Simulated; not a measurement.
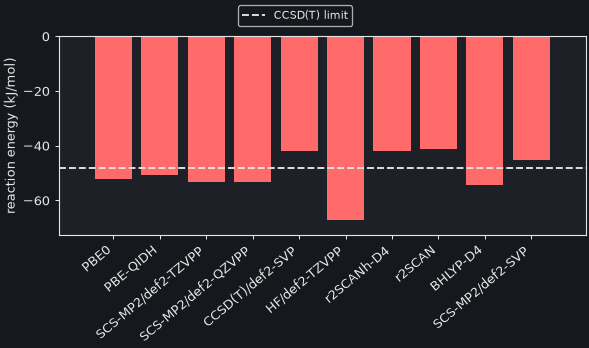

Electronic reaction energy of C₂H₂F₄ (FC(F)C(F)F) + H₂ ([H][H]) → CH₂F₂ (FCF) + CH₂F₂ (FCF) (SMILES in brackets) at several levels (functionals in def2-TZVPP unless a basis is named), isolated molecules at PBE0-D4 triple-zeta geometries, minima by their frequencies, no zero-point or thermal terms. The line is frozen-core CCSD(T) at the basis limit (MP2 extrapolated from triple and quadruple zeta, plus CCSD(T) less MP2 in a smaller set). PBE-QIDH holds a correlation term that converges slowly with the basis, so part of the distance to the limit is basis error. No dispersion term is added to PBE0, PBE-QIDH and r2SCAN. The distance of SCS-MP2/def2-TZVPP, SCS-MP2/def2-QZVPP, CCSD(T)/def2-SVP and SCS-MP2/def2-SVP to the limit includes basis error.

Q: What range do the values span, the line included?

A: From −67.3 kJ/mol (HF/def2-TZVPP) to −41.3 kJ/mol (r2SCAN).

Q: Give the values.

A:
```
             level  kJ/mol  less CCSD(T) limit
              PBE0   −52.0                −3.9
          PBE-QIDH   −50.6                −2.4
SCS-MP2/def2-TZVPP   −53.3                −5.2
SCS-MP2/def2-QZVPP   −53.3                −5.1
  CCSD(T)/def2-SVP   −41.9                 6.3
     HF/def2-TZVPP   −67.3               −19.1
        r2SCANh-D4   −42.0                 6.2
            r2SCAN   −41.3                 6.9
          BHLYP-D4   −54.2                −6.1
  SCS-MP2/def2-SVP   −45.4                 2.8
     CCSD(T) limit   −48.2                 0.0
```

Known limits of this run: one conformer of each flexible molecule.
